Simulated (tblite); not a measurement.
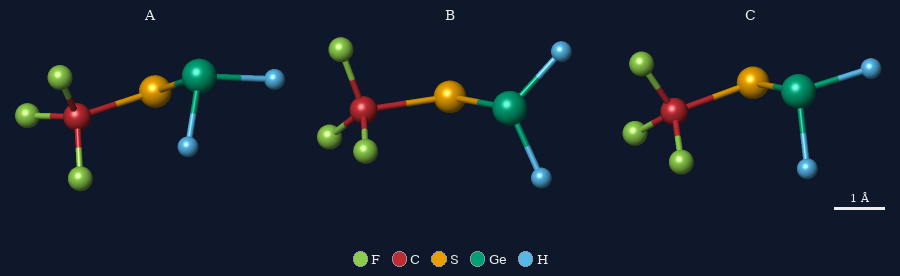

3 geometries from one relaxation of CH2F3GeS (multiplicity 2), in shuffled order. A ball-and-stick model, seen from a free direction.

Level of theory: tblite 0.8.0, GFN2-xTB geometry optimisation, gas phase. 

### Put them in the order of the run, from the start to the converged end.

B, C, A. They are steps 0, 39, 77, at +63.4 kJ/mol, +1.76 kJ/mol relative to the last. The atom that moves furthest after the best rigid fit is an H atom (1.39 Å). By element the largest moves are H 1.39 Å, F 0.90 Å, Ge 0.68 Å, C 0.31 Å, S 0.28 Å. Among the contacts that change: Ge–S 2.211 → 2.264 Å, C–F 1.367 → 1.336 Å, C–F 1.353 → 1.323 Å, Ge–H 1.544 → 1.566 Å. Among the angles between lasting bonds that change: C–S–Ge 106.1° → 90.7°, S–Ge–H 110.8° → 97.3°, H–Ge–H 113.3° → 102.2°. Among other motions, groups turn about Ge–S by about 55°, C–S by about 45°. Over 77 geometry steps the energy falls by 63.4 kJ/mol. Cost: 0.28 s on 1 thread of Arm Neoverse V2 (shared host).
